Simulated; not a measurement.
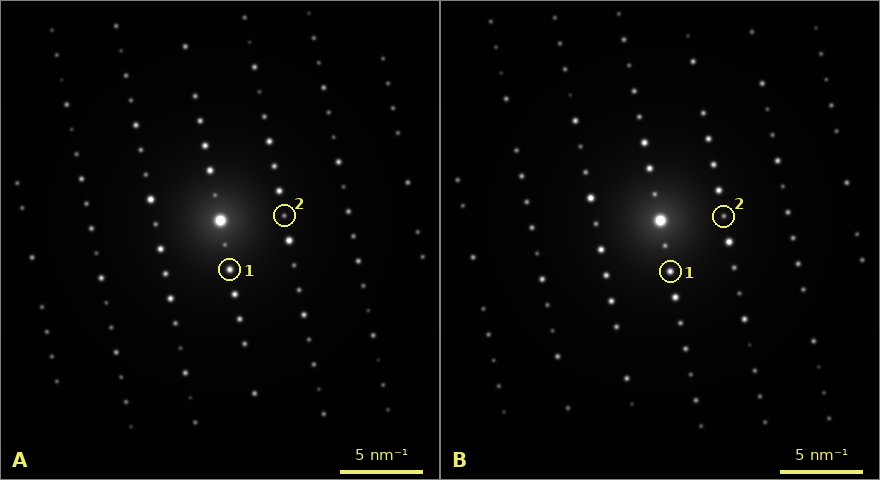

Kinematic electron diffraction patterns (300 kV, B = 0.5 Å², same scale) along [1-10] of the run's own cell, for the start and the end of one relaxation of Ga2F with DFT PBE, scalar-relativistic, plane waves, PAW. k mesh 18×18×18. The start is a generated model structure, and the relaxation ends in the nearest stationary point of its symmetry, not necessarily the ground state. Spot 1 is -2 -2 -2 and spot 2 is 0 0 -1 in both.

Start structure:

```yaml
crystal:
  lattice:
    - [1.48138, 0.85528, 6.20271]
    - [-1.48138, 0.85528, 6.20271]
    - [0.00000, -1.71055, 6.20271]
  atoms:
    - { symbol: Ga, position: [0.76611, 0.76611, 0.76611] }
    - { symbol: Ga, position: [0.23389, 0.23389, 0.23389] }
    - { symbol: F, position: [0.00000, 0.00000, 0.00000] }
```

Question: Which pattern belongs to the start structure, and which to the relaxed one?

Answer: B is the start: its cell gives d(1) = 3.101 Å, d(2) = 2.542 Å and an angle of 82.1°. A is the relaxed structure, with d(1) = 3.225 Å (+4.0 %), d(2) = 2.530 Å (-0.5 %) and 82.5°.

Question: Name reflections whose intensity changes strongly on relaxation.

Answer: 6 6 6 fades out of sight; 6 6 4 comes into sight; 3 3 4 goes from 3.7 to 9 % of the strongest spot; 4 4 4 goes from 12 to 25 % of the strongest spot; 2 2 3 goes from 11 to 5.3 % of the strongest spot.

Question: Summarise the relaxation behind the change.

Answer: The volume changed by +2.9 % to 16.17 Å³ an atom; with the mean shift removed, the atoms moved by up to 0.07 Å relative to the cell; the space group stayed R-3m (No. 166); the free energy fell by 6 meV an atom. Relaxed cell: a = 6.671 Å, b = 6.671 Å, c = 6.671 Å, α = 25.52°, β = 25.52°, γ = 25.52°.

The PBE cell relaxation behind this (3 atoms in its input) took 10 min on one thread of Arm Neoverse N1, with a peak memory of 0.73 GiB. Launch command: `dft run input.yaml --threads 1 --pin off --max-ram 2560MiB --backend cpu --events-out ev --progress --plain --runs-dir out`. The host was shared, so the time is rough. The program was a development build.
